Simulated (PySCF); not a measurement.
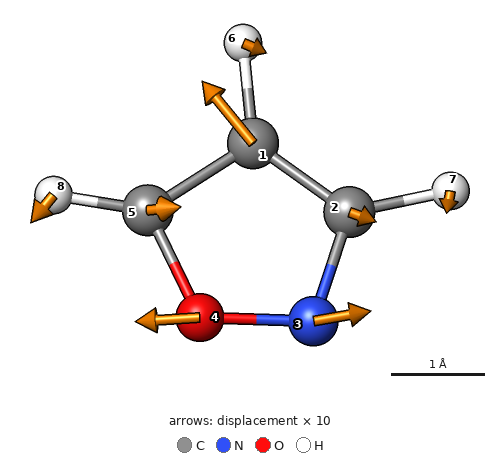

This is a relaxation of C3H3NO. The starting structure is drawn; orange arrows show the displacements, magnified 10 times. The two geometries are superimposed by the best rigid fit.

The picture is a ball-and-stick view, seen at a tilt.

The start comes from MMFF94s. Its atoms were then displaced at random by about 0.03 Å.

Level of theory: PBE0-D3(BJ)/def2-SVP geometry optimisation, gas phase in PySCF. 

Q: Describe the change and its energy.

A: C1 moves most after the best rigid fit: 0.090 Å. By element the largest moves are C 0.090 Å, O 0.072 Å, N 0.064 Å, H 0.040 Å. Among the contacts that change: N3–O4 1.228 → 1.361 Å, C1–C2 1.304 → 1.422 Å, C1–H6 1.171 → 1.086 Å, C5–H8 1.032 → 1.088 Å. Bond angles that change, for instance: C1–C5–O4 101.1° → 110.0°, C5–C1–H6 119.8° → 128.5°, O4–C5–H8 122.0° → 116.2°. Over 9 geometry steps the energy falls by 1.008 eV. Cost: 18 s on 1 thread of INTEL(R) XEON(R) PLATINUM 8581C CPU @ 2.10GHz, on a shared host.

Hardware used: one thread of Intel Xeon Platinum 8581C. The machine was shared with other jobs.
